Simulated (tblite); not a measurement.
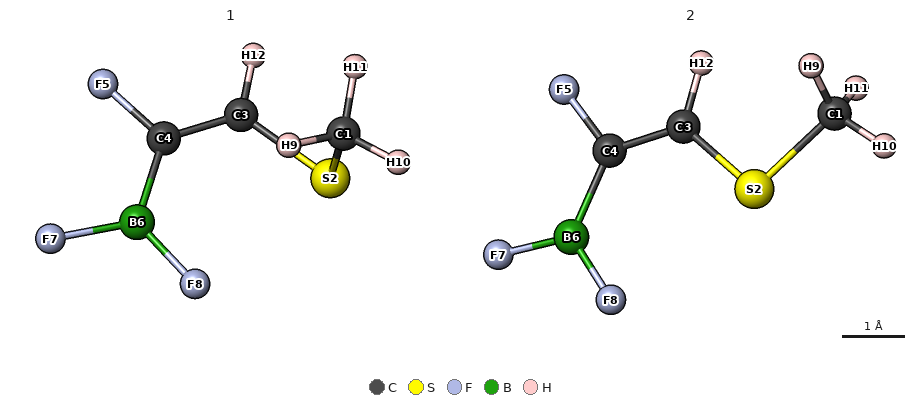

Two geometries of C3H4BF3S, drawn at one scale. One is the start of a relaxation, the other its converged end. A ball-and-stick model, seen from a free direction.

Computed with GFN2-xTB geometry optimisation, gas phase (tblite). 

Q: Which one is relaxed?

A: Structure 2 is the relaxed one. The atom that moves furthest after the best rigid fit is H9 (1.65 Å). By element the largest moves are H 1.65 Å, S 1.37 Å, F 1.20 Å, C 0.90 Å, B 0.67 Å. Near-neighbour distances that change, for instance: B6–F7 1.451 → 1.315 Å, B6–F8 1.437 → 1.322 Å, S2–C3 1.823 → 1.721 Å, C1–H10 1.120 → 1.085 Å. Among the angles between lasting bonds that change: C1–S2–C3 93.0° → 99.2°, C4–B6–F7 119.2° → 123.9°, F7–B6–F8 118.3° → 114.9°. Among other motions, groups turn about S2–C3 by about 90°. The energy falls by 99.1 kJ/mol in 132 geometry steps. Cost: 0.57 s on 1 thread of Intel(R) Xeon(R) 6975P-C, on a shared host.
